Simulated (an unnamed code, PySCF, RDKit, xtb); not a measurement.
# C3H4N−: a search for the lowest isomer, part 2 of 2

Given the formula C3H4N− (charge -1) and nothing else, which arrangement of the atoms is the most stable in the gas at 298.15 K, and what are its properties?

xtb, the unnamed code and PySCF; isolated molecules.

### Step 11. c888a at CCSD(T)/def2-SVPD

File input.yaml:

```yaml
crystal:
  periodic: [false, false, false]
  atoms:
    - symbol: C
      position_ang: [-2.561299, 1.179779, -1.671894]
    - symbol: C
      position_ang: [-2.342708, 0.196802, -0.516689]
    - symbol: C
      position_ang: [-1.066188, -0.559483, -0.543932]
    - symbol: N
      position_ang: [-0.028689, -1.087975, -0.683211]
    - symbol: H
      position_ang: [-2.475103, 0.608312, -2.622233]
    - symbol: H
      position_ang: [-1.699932, 1.883373, -1.683915]
    - symbol: H
      position_ang: [-3.149462, -0.561733, -0.471392]
    - symbol: H
      position_ang: [-2.375700, 0.710575, 0.464748]
basis:
  gaussian: {orbitals: def2-SVPD}
total_charge: -1
correlation: {method: ccsd_t, frozen_orbitals: {"N": 1, H: 0, C: 1}}
```

Started as:

```console
$ dft run input.yaml --threads 2 --pin off --max-ram 4350MiB --events-out events.jsonl --progress --plain --runs-dir runs
```

The program printed, shortened:

```text
Warning: RAYON_NUM_THREADS=2 ignored (pool sized by the plan → 2); use --threads N
Functional definition: HF
  name "HF"
[...]
1120 factors; integrals over basis functions are off by at most 1.1e-3 eV
[...]
mean field -4630.59146760 eV, -170.1710977066 hartree, gradient 1.9e-6 eV, S^2 0.000000; 0 other end points of the search recorded, 0 dependent functions left out
4 core orbitals not correlated: weight in the atoms' cores, before any rotation towards them, 1.000 or more for the frozen orbitals, at most 0.000 for the correlated occupied ones
reference -4630.59146760 eV, -170.1710977066 hartree; 11, 11 occupied and 97, 97 virtual orbitals, 1120 factors
second order -16.43273817 eV of doubles, -0.00000000 eV of singles
cycle   1  -16.51053396 eV  change   -7.8e-2 eV  update   1.1e-1
[...]
cycle  11  -17.15422834 eV  change    7.1e-6 eV  update   1.2e-5
perturbative correction -0.75756679 eV, -0.0278400659 hartree
Total energy: -4648.50326273 eV, -170.8293440366 hartree
```

Run time: 6.9 s. Hardware: 2 threads of Intel Xeon Platinum 8259CL at 2.50GHz (Skylake/Cascade Lake), shared host; peak memory 0.58 GiB.

### Step 12. Free energies and the winner

Energies in kcal/mol from c940; G adds the thermal terms to the CCSD(T)/def2-SVPD + MP2/def2-TZVPPD - MP2/def2-SVPD energy. The columns left of the relaxed level are at the tight-binding geometries.

```
label      SMILES     spin  GFN2-xTB  HF/STO-3G  r2SCAN-D4/def2-SVPD  r2SCAN-D4/def2-SVPD, relaxed  HF/def2-SVPD  MP2/def2-SVPD  CCSD(T)/def2-SVPD + MP2/def2-TZVPPD - MP2/def2-SVPD     G  share at equilibrium     T1
 c940   CC=C=[N-]  singlet       0.0        0.0                  0.0                           0.0           0.0            0.0                                                  0.0   0.0               100.0 %  0.014
c888a  [CH2-]CC#N  singlet      25.1       38.4                 26.5                          25.1          23.9           22.9                                                 21.4  21.7               < 0.1 %  0.014
c744a  C=C1C[N-]1  singlet      11.0       35.2                 26.5                          26.8          36.1           32.8                                                 31.8  32.8               < 0.1 %  0.016
```

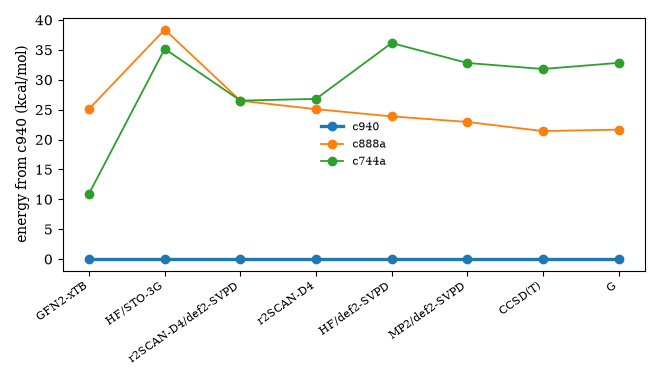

The finalists at each level, measured from c940.

Lowest found: c940, `CC=C=[N-]`, a singlet of point group C1. Bond lengths: C1–C2 1.509 Å, C2–C3 1.388 Å, C3–N4 1.190 Å, C2–H5 1.099 Å, C1–H6 1.107 Å, C1–H7 1.105 Å, C1–H8 1.122 Å. Angles: C1–C2–C3 119.9°, C2–C3–N4 177.6°, C1–C2–H5 116.4°, C3–C2–H5 115.3°, C2–C1–H6 111.6°, C2–C1–H7 111.0°, C2–C1–H8 116.3°, H6–C1–H7 106.1°, H6–C1–H8 105.7°, H7–C1–H8 105.6°.

```xyz
8

C    -0.1024    0.8770    0.3480
C    -1.1102    0.2959   -0.6137
C    -0.7327    0.0027   -1.9172
N    -0.3960   -0.2953   -3.0195
H    -2.1514    0.6252   -0.4896
H    -0.4236    0.7506    1.4001
H     0.8707    0.3612    0.2606
H     0.1247    1.9698    0.2295
```

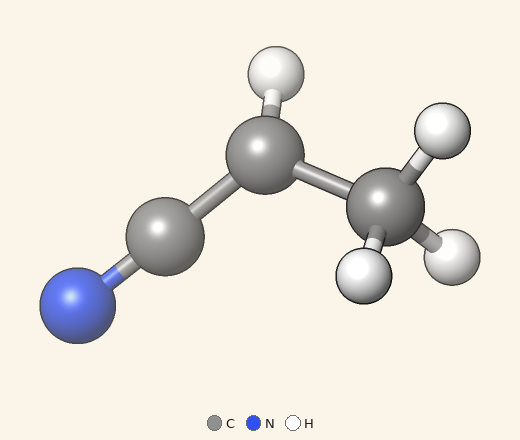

The lowest structure found, seen from a chosen angle (carbon grey, nitrogen blue, hydrogen white).

### Step 13. Density, orbitals and dipole (PBE0/def2-TZVPD)

File input.yaml:

```yaml
crystal:
  periodic: [false, false, false]
  atoms:
    - symbol: C
      position_ang: [-0.102366, 0.877024, 0.347968]
    - symbol: C
      position_ang: [-1.110231, 0.295856, -0.613741]
    - symbol: C
      position_ang: [-0.732689, 0.002728, -1.917240]
    - symbol: N
      position_ang: [-0.395985, -0.295302, -3.019520]
    - symbol: H
      position_ang: [-2.151428, 0.625217, -0.489562]
    - symbol: H
      position_ang: [-0.423580, 0.750551, 1.400098]
    - symbol: H
      position_ang: [0.870718, 0.361195, 0.260633]
    - symbol: H
      position_ang: [0.124659, 1.969840, 0.229455]
basis:
  gaussian:
    orbitals: def2-TZVPD
total_charge: -1
hamiltonian:
  xc: {name: PBE0}
output: {forces: true, orbitals: {seedname: orbitals}}
```

Started as:

```console
$ dft run input.yaml --threads 2 --pin off --max-ram 4350MiB --events-out events.jsonl --progress --plain --runs-dir runs
```

The program printed, shortened:

```text
Warning: RAYON_NUM_THREADS=2 ignored (pool sized by the plan → 2); use --threads N
Functional definition: PBE0
  name "PBE0"
[...]
905 factors; their error is unknown
[...]
mean field -4661.54475530 eV, -171.3086100487 hartree, gradient 2.9e-5 eV, S^2 0.000000; 0 other end points of the search recorded, 0 dependent functions left out
[...]
reference -4661.54479117 eV, -171.3086113669 hartree; 15, 15 occupied and 169, 169 virtual orbitals, 905 factors
[...]
Atom 3 at    -0.395985    -0.295302    -3.019520 Å, force    -0.341474     0.305726     1.110312 eV/Å
Atom 4 at    -2.151428     0.625217    -0.489562 Å, force     0.321584    -0.126031    -0.050522 eV/Å
Atom 5 at    -0.423580     0.750551     1.400098 Å, force     0.061312     0.018967    -0.256861 eV/Å
Atom 6 at     0.870718     0.361195     0.260633 Å, force    -0.223845     0.110843     0.018998 eV/Å
Atom 7 at     0.124659     1.969840     0.229455 Å, force    -0.073233    -0.282141     0.008245 eV/Å
Dipole moment:     0.048496     0.391141     0.741166 e Å
```

Wall time 3.3 s (2 threads of Intel Xeon Platinum 8259CL at 2.50GHz (Skylake/Cascade Lake), shared host).

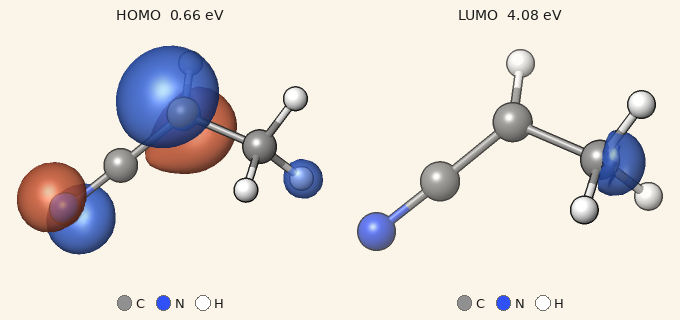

Frontier orbitals of this run, surfaces at ±0.2 Å^-3/2.

### Step 14. Frequencies after a tight-binding relaxation (GFN2-xTB)

File start.xyz:

```xyz
8
c940
C     -0.102366     0.877024     0.347968
C     -1.110231     0.295856    -0.613741
C     -0.732689     0.002728    -1.917240
N     -0.395985    -0.295302    -3.019520
H     -2.151428     0.625217    -0.489562
H     -0.423580     0.750551     1.400098
H      0.870718     0.361195     0.260633
H      0.124659     1.969840     0.229455
```

Started as:

```console
$ xtb start.xyz --gfn 2 --ohess tight --chrg -1
```

The program printed, shortened:

```text
[...]
         ::                     SUMMARY                     ::
         :::::::::::::::::::::::::::::::::::::::::::::::::::::
         :: total energy             -11.490036721441 Eh    ::
         :: gradient norm              0.000091462654 Eh/a0 ::
         :: HOMO-LUMO gap              3.577121652409 eV    ::
         ::.................................................::
         :: SCC energy               -11.692848217287 Eh    ::
         :: -> isotropic ES            0.148138210272 Eh    ::
         :: -> anisotropic ES          0.015329751706 Eh    ::
         :: -> anisotropic XC          0.013852047344 Eh    ::
         :: -> dispersion             -0.004233665837 Eh    ::
         :: repulsion energy           0.202811495847 Eh    ::
         :: add. restraining           0.000000000000 Eh    ::
         :: total charge              -1.000000000000 e     ::
         :::::::::::::::::::::::::::::::::::::::::::::::::::::
[...]
          | TOTAL ENERGY              -11.490036721441 Eh   |
          | TOTAL ENTHALPY            -11.426388520403 Eh   |
          | TOTAL FREE ENERGY         -11.459291031149 Eh   |
          | GRADIENT NORM               0.000091607762 Eh/α |
[...]
```

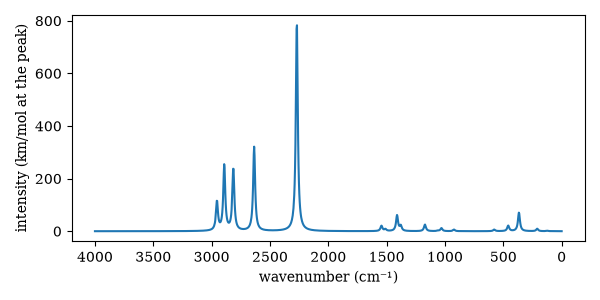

Harmonic infrared spectrum, unscaled, lines broadened by 10 cm⁻¹.

### Step 15. Electronic excitations (TD-B3LYP/def2-SVPD)

An in-house driver calls PySCF's response routines at TD-B3LYP/def2-SVPD; it has no typed input.

The program printed:

```text
coarse grid: 6800 points
cycle   1  E = -171.2172649777  dE =  2.499e-01  |g| = 5.441e-01  |ddm| = 3.535e+00
cycle   2  E = -171.0899622800  dE =  1.273e-01  |g| = 9.124e-01  |ddm| = 4.672e+00
cycle   3  E = -171.2972987417  dE = -2.073e-01  |g| = 2.237e-01  |ddm| = 3.268e+00
cycle   4  E = -171.3093272213  dE = -1.203e-02  |g| = 3.955e-02  |ddm| = 3.779e-01
cycle   5  E = -171.3096610432  dE = -3.338e-04  |g| = 1.452e-02  |ddm| = 9.414e-02
cycle   6  E = -171.3097149568  dE = -5.391e-05  |g| = 2.812e-03  |ddm| = 2.676e-02
cycle   7  E = -171.3097173508  dE = -2.394e-06  |g| = 4.502e-04  |ddm| = 8.757e-03
final grid: 66104 points
cycle   8  E = -171.3409182583  dE = -1.501e-05  |g| = 2.977e-03  |ddm| = 6.672e-02
cycle   9  E = -171.3409169001  dE =  1.358e-06  |g| = 3.739e-03  |ddm| = 1.693e-02
cycle  10  E = -171.3409207382  dE = -3.838e-06  |g| = 3.976e-04  |ddm| = 7.418e-03
cycle  11  E = -171.3409207721  dE = -3.396e-08  |g| = 2.186e-04  |ddm| = 9.219e-04
cycle  12  E = -171.3409207814  dE = -9.254e-09  |g| = 8.776e-05  |ddm| = 3.545e-04
cycle  13  E = -171.3409207832  dE = -1.821e-09  |g| = 1.268e-05  |ddm| = 1.836e-04
cycle  14  E = -171.3409207832  dE = -4.377e-11  |g| = 2.524e-06  |ddm| = 6.951e-05
converged SCF energy = -171.3409207832

Static polarisability (au): isotropic 57.556, principal 43.544 51.027 78.099

Singlet excitations
state   eV       nm        f      main configurations
  1   2.6522    467.5   0.00248   H->L 0.98
  2   3.6584    338.9   0.02361   H->L+1 0.98
  3   4.0027    309.8   0.00216   H->L+2 0.89, H->L+4 0.09
  4   4.5775    270.9   0.00518   H->L+4 0.64, H->L+3 0.19, H->L+2 0.11
  5   4.9984    248.0   0.07590   H->L+3 0.75, H->L+4 0.23
  6   5.4038    229.4   0.00959   H->L+5 0.90
  7   5.9433    208.6   0.08882   H->L+6 0.87
  8   6.2110    199.6   0.00027   H->L+7 0.68, H->L+8 0.31

Triplet excitations (Tamm-Dancoff, eV): 2.5568 3.5089 3.8452
```

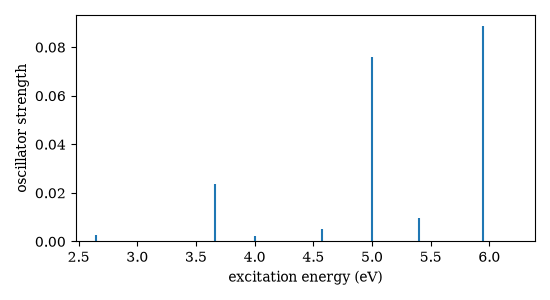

Vertical excitations as sticks.

The roots found:

```
excited state  energy (eV)  strength
            1        2.652    0.0025
            2        3.658    0.0236
            3        4.003    0.0022
            4        4.577    0.0052
            5        4.998    0.0759
            6        5.404    0.0096
            7        5.943    0.0888
            8        6.211    0.0003
```

### Step 16. NMR shieldings (GIAO PBE0/pcSseg-1)

An in-house driver calls PySCF's response routines at GIAO PBE0/pcSseg-1; it has no typed input.

The program printed:

```text
coarse grid: 6800 points
cycle   1  E = -171.1164023736  dE =  2.842e-01  |g| = 5.237e-01  |ddm| = 2.554e+00
cycle   2  E = -171.0587953008  dE =  5.761e-02  |g| = 7.613e-01  |ddm| = 1.815e+00
cycle   3  E = -171.1864643201  dE = -1.277e-01  |g| = 2.137e-01  |ddm| = 1.036e+00
cycle   4  E = -171.1971661169  dE = -1.070e-02  |g| = 3.559e-02  |ddm| = 2.000e-01
cycle   5  E = -171.1974054855  dE = -2.394e-04  |g| = 1.618e-02  |ddm| = 5.037e-02
cycle   6  E = -171.1974723560  dE = -6.687e-05  |g| = 1.836e-03  |ddm| = 1.642e-02
cycle   7  E = -171.1974732769  dE = -9.209e-07  |g| = 3.458e-04  |ddm| = 2.958e-03
final grid: 66104 points
cycle   8  E = -171.2210420689  dE = -1.144e-05  |g| = 5.172e-03  |ddm| = 1.631e-02
cycle   9  E = -171.2210409250  dE =  1.144e-06  |g| = 5.692e-03  |ddm| = 1.171e-02
cycle  10  E = -171.2210490477  dE = -8.123e-06  |g| = 5.555e-04  |ddm| = 5.500e-03
cycle  11  E = -171.2210491200  dE = -7.231e-08  |g| = 1.434e-04  |ddm| = 5.391e-04
cycle  12  E = -171.2210491216  dE = -1.625e-09  |g| = 1.098e-04  |ddm| = 1.891e-04
cycle  13  E = -171.2210491244  dE = -2.821e-09  |g| = 1.446e-05  |ddm| = 1.129e-04
cycle  14  E = -171.2210491245  dE = -4.911e-11  |g| = 4.400e-06  |ddm| = 1.904e-05
converged SCF energy = -171.2210491245

GIAO shielding tensors (ppm)
atom      isotropic    diamagn.    paramagn.     s11        s22        s33       span
  0 C      162.623     244.887     -82.264    143.953    158.568    185.349     41.396
  1 C      182.319     251.096     -68.777    164.790    183.057    199.110     34.320
  2 C       35.283     255.212    -219.929    -76.459    -75.769    258.077    334.536
  3 N      -27.521     345.751    -373.272   -195.508     -3.945    116.889    312.396
  4 H       31.844      29.900       1.945     25.611     34.500     35.422      9.811
  5 H       30.008      30.320      -0.312     25.084     28.582     36.357     11.273
  6 H       29.864      30.991      -1.127     26.088     28.629     34.875      8.787
  7 H       28.833      28.836      -0.002     22.817     27.112     36.571     13.754
```

Isotropic shieldings, averaged over atoms that the bond graph makes equivalent (absolute, not shifts):

```
     atoms  shielding (ppm)
        C1            162.6
        C2            182.3
        C3             35.3
        N4            -27.5
        H5            31.84
H6, H7, H8            29.57
```

### Step 17. One electron fewer at the same geometry (PBE0/def2-TZVPD)

Changes to input.yaml since step 13:

```diff
@@ -22,5 +22,6 @@
     orbitals: def2-TZVPD
-total_charge: -1
+magnetization:
+  spin_polarized: true
+  initial_magnetization: 1
 hamiltonian:
-  xc: {name: PBE0}
-output: {forces: true, orbitals: {seedname: orbitals}}
+  xc: pbe0
```

Started as:

```console
$ dft run input.yaml --threads 2 --pin off --max-ram 4350MiB --events-out events.jsonl --progress --plain --runs-dir runs
```

The program printed, shortened:

```text
Warning: RAYON_NUM_THREADS=2 ignored (pool sized by the plan → 2); use --threads N
Functional definition: PBE0
  name "PBE0"
[...]
905 factors; their error is unknown
[...]
mean field -4660.25613322 eV, -171.2612540608 hartree, gradient 5.8e-5 eV, S^2 0.773508; 0 other end points of the search recorded, 0 dependent functions left out
reference -4660.25616652 eV, -171.2612552847 hartree; 15, 14 occupied and 169, 170 virtual orbitals, 905 factors
Total energy: -4660.25616652 eV, -171.2612552847 hartree
```

Run time: 4.2 s. Hardware: 2 threads of Intel Xeon Platinum 8259CL at 2.50GHz (Skylake/Cascade Lake), shared host.

Difference from the parent: 1.29 eV.

### Step 18. The triplet at the same geometry (PBE0/def2-TZVPD)

File input.yaml:

```yaml
crystal:
  periodic: [false, false, false]
  atoms:
    - {symbol: C, position_ang: [-0.102366, 0.877024, 0.347968]}
    - {symbol: C, position_ang: [-1.110231, 0.295856, -0.613741]}
    - {symbol: C, position_ang: [-0.732689, 0.002728, -1.917240]}
    - {symbol: N, position_ang: [-0.395985, -0.295302, -3.019520]}
    - {symbol: H, position_ang: [-2.151428, 0.625217, -0.489562]}
    - {symbol: H, position_ang: [-0.423580, 0.750551, 1.400098]}
    - {symbol: H, position_ang: [0.870718, 0.361195, 0.260633]}
    - {symbol: H, position_ang: [0.124659, 1.969840, 0.229455]}
basis:
  gaussian:
    orbitals: def2-TZVPD
hamiltonian:
  xc: {name: PBE0}
total_charge: -1
magnetization:
  spin_polarized: true
  initial_magnetization: 2
```

Started as:

```console
$ dft run input.yaml --threads 2 --pin off --max-ram 4350MiB --events-out events.jsonl --progress --plain --runs-dir runs
```

The program printed, shortened:

```text
Warning: RAYON_NUM_THREADS=2 ignored (pool sized by the plan → 2); use --threads N
Functional definition: PBE0
  name "PBE0"
[...]
905 factors; their error is unknown
[...]
a density is far from that of the atoms, so the factors are made again for it
1278 factors; integrals over basis functions are off by at most 8.0e-4 eV
mean field -4659.24580146 eV, -171.2241250533 hartree, gradient 1.4e-5 eV, S^2 2.021383; 0 other end points of the search recorded, 0 dependent functions left out
reference -4659.24583321 eV, -171.2241262202 hartree; 16, 14 occupied and 168, 170 virtual orbitals, 1278 factors
Total energy: -4659.24583321 eV, -171.2241262202 hartree
```

Run time: 14 s. Hardware: 2 threads of Intel Xeon Platinum 8259CL at 2.50GHz (Skylake/Cascade Lake), shared host; peak memory 0.47 GiB.

It lies 2.30 eV above the singlet.

### Step 19. Stability of the closed-shell solution (PBE0/def2-SVP)

File run.py:

```python
from pyscf import gto, dft

molecule = gto.M(
    atom=[
    ('C', (-0.102366, 0.877024, 0.347968)),
    ('C', (-1.110231, 0.295856, -0.613741)),
    ('C', (-0.732689, 0.002728, -1.917240)),
    ('N', (-0.395985, -0.295302, -3.019520)),
    ('H', (-2.151428, 0.625217, -0.489562)),
    ('H', (-0.423580, 0.750551, 1.400098)),
    ('H', (0.870718, 0.361195, 0.260633)),
    ('H', (0.124659, 1.969840, 0.229455)),
],
    charge=-1,
    max_memory=3100,
    spin=0,
    basis='def2-svp',
    verbose=3,
)

mf = dft.RKS(molecule)
mf.xc = 'pbe0'
mf = mf.density_fit(auxbasis='def2-universal-jkfit')
mf.max_cycle = 100
mf.grids.level = 3
mf.kernel()
if not mf.converged:
    mf = mf.newton().run(mf.mo_coeff, mf.mo_occ)

etot = mf.e_tot
print('E(%s) = %.9f' % ('PBE0', etot))
mo_i, mo_e, stable_i, stable_e = mf.stability(internal=True, external=True, return_status=True)
print('stable: internal', stable_i, 'external', stable_e)
```

Started as:

```console
$ OMP_NUM_THREADS=2 python run.py
```

The program printed:

```text
converged SCF energy = -171.106834613969
E(PBE0) = -171.106834614
<class 'pyscf.df.df_jk.DFRKS'> wavefunction is stable in the internal stability analysis
<class 'pyscf.df.df_jk.DFRKS'> wavefunction is stable in the real -> complex stability analysis
<class 'pyscf.df.df_jk.DFRKS'> wavefunction is stable in the RHF/RKS -> UHF/UKS stability analysis
stable: internal True external True
```

### Step 20. Summary of results

What follows sums up all 2 parts.

```
                                                               quantity                                                                     value
                                                 lowest structure found                                                    CC=C=[N-], singlet, C1
                                                          next finalist                            [CH2-]CC#N, singlet, 21.7 kcal/mol higher in G
                              share at equilibrium, among the finalists                                                                   100.0 %
                                                                 funnel  80 starts, 70 minima at GFN2-xTB, 20 screening runs, 3 relaxed, 3 ranked
         harmonic wavenumbers, lowest and highest (r2SCAN-D4/def2-SVPD)                                                         126 and 3085 cm⁻¹
                                    rotational constants, same geometry                                                1.221, 0.1534, 0.1403 cm⁻¹
                                          HOMO energy (PBE0/def2-TZVPD)                                                                   0.66 eV
                                          LUMO energy (PBE0/def2-TZVPD)                                                                   4.08 eV
HOMO–LUMO gap (to an unbound level, set by the basis) (PBE0/def2-TZVPD)                                                                   3.42 eV
                                 lowest excitation (TD-B3LYP/def2-SVPD)                                                       2.65 eV (f = 0.002)
                           strongest of the states computed, same level                                                       5.94 eV (f = 0.089)
                    lowest triplet excitation, same level, Tamm-Dancoff                                                                   2.56 eV
                                             vertical detachment energy                                                                   1.29 eV
                                          vertical triplet less singlet                                                                  +2.30 eV
```

**Reading.** `CC=C=[N-]` comes out lowest. Among the finalists first place is clear (21.7 kcal/mol); structures outside the list aren't covered. GFN2-xTB, HF/STO-3G, r2SCAN-D4/def2-SVPD, r2SCAN-D4/def2-SVPD, relaxed, HF/def2-SVPD and MP2/def2-SVPD already put its bonding pattern lowest among the structures in one piece. 4 minima inside the window were never screened. In an anion, excitations above the detachment energy lie in the continuum and hang on the basis, so they needn't be bound states. The search is not exhaustive (a finite list of starts, one conformer a finalist), so a lower isomer can't be ruled out. Patterns outside the rules of the enumeration were met only by chance.
